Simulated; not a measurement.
Single-point calculation, with input and output: ScSi₂

- system: ScSi₂ (3 atoms in the cell)
- method: DFT, RPBE, plane waves, PAW, no spin polarisation

The structure was built on a prototype by a generator; it need not be a known phase.

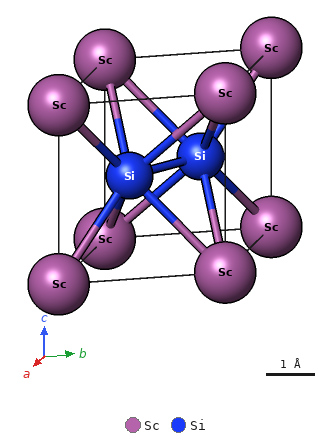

*The structure as given in the input (ball-and-stick view of the cell of the calculation, seen slightly off an axis). An atom can appear more than once, as a periodic image.*

Near neighbours in the periodic cell (some may lie outside the picture): Sc has 12 Si at 2.87 Å; Si has 6 Sc at 2.87 Å and 3 Si at 2.10 Å.

Summary

```csv
quantity,value
outcome,converged
space group (tolerance 0.01 Å),P6/mmm (191)
electrons treated,19
free energy,−3417.8164 eV
Fermi energy,12.731 eV
pressure,30.07 GPa
largest force (length of the vector),under 0.001 eV/Å
hardware,"4 threads of Arm Neoverse V1, 112 GiB of memory available, shared host"
wall time,1 s (CPU time 3.1 s)
peak memory,0.35 GiB
```

Settings chosen away from the usual ones: hamiltonian.xc = "rpbe".

Input
```yaml
crystal:
  lattice:
    - [3.631171037465, -2.886754782616e-11, 0.0]
    - [-1.815585518707, 3.144686363945, 0.0]
    - [0.0, 0.0, 3.9316942444]
  atoms:
    - { symbol: Sc, position: [0.0, 0.0, 0.0] }
    - { symbol: Si, position: [0.3333333333333, 0.6666666666667, 0.5] }
    - { symbol: Si, position: [0.6666666666667, 0.3333333333333, 0.5] }
basis:
  ecutwfc: 420
  ecutrho_ratio: 4
kpoints:
  mp_grid: { grid: [10, 10, 8] }
hamiltonian:
  xc: rpbe
scf:
  occupations: { method: gaussian, width: 0.05 }
output:
  forces: true
  stress: true
```

Run as:
```bash
dft run input.yaml --threads 4 --pin off --max-ram 9216MiB --backend cpu --events-out ev --progress --plain --runs-dir out
```

Output
```
Engine: dft, aarch64-unknown-linux-gnu
Pseudopotentials: kind: paw
Pseudopotential: Sc, paw, valence charge 11, recommended cutoff 420 eV (normal), Sc.paw
Pseudopotential: Si, paw, valence charge 4, recommended cutoff 420 eV (normal), Si.paw
Functional definition: RPBE
  parameter kappa = 0.804
  parameter beta = 0.06672455060314922
  exchange = rpbe_x(kappa = kappa, mu = beta*pi^2/3)
  correlation = pbe_c(beta = beta)
Crystal: 3 atoms, lattice volume = 44.896 Å³
Basis set: ecut = 420 eV, 865 PW (Γ), exchange–correlation on 50×50×54 points (8 copies of the dense FFT grid, shifted against one another)
Bands: 14, of which v1, the nominal top of the filled ones, is band 10 counted from 1 (9 counted from 0)
Symmetry: 24 space group operations
Space group: P6/mmm (ITA 191), of the structure as read, at distance tolerance 3.6e-5 Å
k-points: 70 of 800
Non-local potential: Sc, projectors of the file, l = 0: 3, l = 1: 2, l = 2: 3, l = 3: 1
Non-local potential: Si, projectors of the file, l = 0: 2, l = 1: 2, l = 2: 2
PAW form: soft (Blöchl's): semilocal exchange-correlation on the pseudo side does not see the compensation charge
PAW frozen core: Sc, regenerated for the run's functional, and the local potential with it (the file was generated under x = pbe(κ = 0.804, μ = 0.2195149727645171), c = pbe(β = 0.06672455060314922))
PAW frozen core: Si, regenerated for the run's functional, and the local potential with it (the file was generated under x = pbe(κ = 0.804, μ = 0.2195149727645171), c = pbe(β = 0.06672455060314922))
PAW one-centre angular grid: Sc, 590 points (default); XC on 64 Gauss nodes
PAW one-centre angular grid: Si, 110 points (default); XC on 64 Gauss nodes
Initial density: superposition of atomic densities (neutral atoms: chi_scale 0, normalization atom), corrected by the library's trained network
Initial wavefunctions: pseudopotential atomic-orbital guess
Functional: x = rpbe, c = pbe(β = 0.06672455060314922)
SCF iter   1: F=—  HF=-3417.817647 eV  |F-HF|=—  |Δ(HF+E_count)|=         —  Δρ=3.47e-3  dr2=7.62e-3  ethr=1.77e-3  ⟨swp⟩=5.2  Hψ=5762  notcnv=0
preconditioner: auto → none  [metal: Δε(μ)=0.027 eV  Ē_g=7.652 eV  σ=0.050 eV  W_gap=0.29  n_scr=8 (ndim 8)  ℏωp=18.4 eV  f_vac=0.000  D(μ)=2.25/eV (n_scr^D=20)  sad-step TF]
SCF iter   2: F=—  HF=-3417.816731 eV  |F-HF|=—  |Δ(HF+E_count)|=   9.15e-4  Δρ=1.97e-3  dr2=2.18e-3  ethr=4.01e-5  ⟨swp⟩=1.2  Hψ=1557  notcnv=0  defer=1
SCF iter   3: F=—  HF=-3417.816480 eV  |F-HF|=—  |Δ(HF+E_count)|=   2.51e-4  Δρ=3.19e-4  dr2=1.05e-4  ethr=1.15e-5  ⟨swp⟩=2.1  Hψ=1245  notcnv=0  defer=4
SCF iter   4: F=—  HF=-3417.816457 eV  |F-HF|=—  |Δ(HF+E_count)|=   2.27e-5  Δρ=6.51e-5  dr2=3.96e-6  ethr=5.52e-7  ⟨swp⟩=2.3  Hψ=1164  notcnv=0  defer=4
SCF iter   5: F=—  HF=-3417.816355 eV  |F-HF|=—  |Δ(HF+E_count)|=   1.02e-4  Δρ=2.40e-5  dr2=7.36e-7  ethr=2.08e-8  ⟨swp⟩=2.0  Hψ=1331  notcnv=0  defer=5
SCF iter   6: F=—  HF=-3417.816355 eV  |F-HF|=—  |Δ(HF+E_count)|=   1.57e-7  Δρ=9.50e-6  dr2=1.02e-7  ethr=3.87e-9  ⟨swp⟩=1.5  Hψ=1043  notcnv=0  defer=5
SCF iter   7: F=-3417.816355 eV  HF=-3417.816355 eV  |F-HF|=1.22e-9  |Δ(HF+E_count)|=   2.40e-8  Δρ=1.14e-6  dr2=1.50e-9  ethr=5.26e-10  ⟨swp⟩=4.0  Hψ=2790  notcnv=0
SCF 1 converged in 7 iterations: F = -3417.816355 eV  dr2 = 1.50e-9
  greatest PAW one-centre occupation: 0.998 electrons in one spin orbital (limit 2), on the Sc atom at site 0 (counted from 0), in its partial waves of l = 0
SCF converged after 7 iterations
Free energy (F): -3417.816355 eV
Harris-Foulkes:  -3417.816355 eV  (|F-HF|=1.22e-9)
Internal energy: -3417.813602 eV  (E = F + TS)
E sigma→0 (E₀):  -3417.814979 eV
Entropy (-TS):   -0.002753 eV (-0.918 meV/atom)
Fermi energy:    12.730556 eV
--- Per-component energies (eV) ---
  E_band       = -89.681087
  E_kinetic    = 357.750626
  E_local      = -840.075018  (includes V_loc(G=0)·N_el)
  E_nonlocal   = 136.107166
  E_hartree    = 304.902235
  E_xc         = -222.177147
  E_vxc        = -231.870878  (∫ρ·V_xc dr)
  E_paw        = -1992.246401  (= ΣΔE_a)
  E_vpaw       = -121.398191  (= ΣTr[D̂ρ^β])
  E_aug_tail   = 0.000021  (compensation charges beyond the density's cutoff)
  E_ewald      = -1161.975019
  E_core_change = -0.100064  (= ΣΔE_core)
  E_smearing   = -0.002753  (= −TS)
  E_closure    = -0.000000  (closes the sum)
  Σ components = -3417.816355   (vs F -3417.816355, Δ=0.00e0)
--- Forces (eV/Å), atoms counted from 1 ---
  atom   1  Sc     0.00000000    -0.00000000    -0.00000000
  atom   2  Si    -0.00000000     0.00000000    -0.00000000
  atom   3  Si     0.00000000    -0.00000000     0.00000000
  max |Σ_I F_I| component: 1.39e-17 eV/Å
--- Stress (GPa, compression-positive) ---
       44.072679       0.000000      -0.000000
        0.000000      44.072679      -0.000000
       -0.000000      -0.000000       2.051130
  P = ⅓ Tr σ = 30.0655 GPa (300.655 kbar)
```
